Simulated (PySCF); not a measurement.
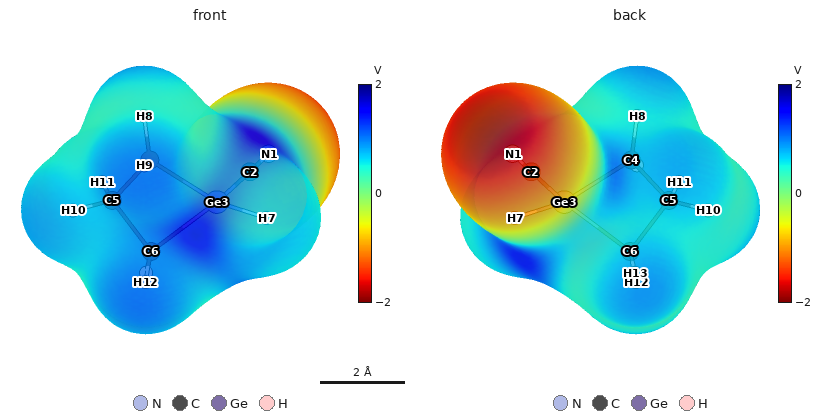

Figure. C4H7GeN (SMILES N#[C][GeH]1[CH2]C[CH2]1). The molecular electrostatic potential painted on the density surface at 0.002 e/bohr³, seen from the front and from behind; red is negative and blue positive.

Geometry: GFN2-xTB.

Computed with PBE0/def2-SVPD, SCF density, gas phase in PySCF.

```
atom    x (Å)    y (Å)    z (Å)
   N   3.3561  -0.9418  -0.6942
   C   2.4680  -0.4067  -0.2082
  Ge   0.9493   0.4679   0.5889
   C  -0.4561   1.0120  -0.7191
   C  -1.1783  -0.3254  -0.4645
   C  -0.6027  -0.7484   0.9013
   H   1.5408   1.3952   1.6417
   H  -0.2091   1.2019  -1.7609
   H  -1.0360   1.8539  -0.3436
   H  -2.2652  -0.2428  -0.4731
   H  -0.8909  -1.0507  -1.2263
   H  -1.2243  -0.3948   1.7227
   H  -0.4558  -1.8196   1.0177
```

**Which sites attract a positive test charge, and which a negative one?**

A positive charge is drawn to the negative regions and a negative charge to the positive ones. The most negative region (about −1.9 V) lies over N1, the most positive (about +1.5 V) over Ge3. N1 is a likely acceptor of a hydrogen bond.

**How polar is the molecule by this calculation?**

Its dipole moment is 4.33 D.

Cost: the TDDFT PBE0/def2-SVPD run behind this (13 atoms in its input) needed 34 s of wall time on one thread of Arm Neoverse V1, with a peak memory of 0.9 GiB. The host was shared with other jobs, which can slow a run.
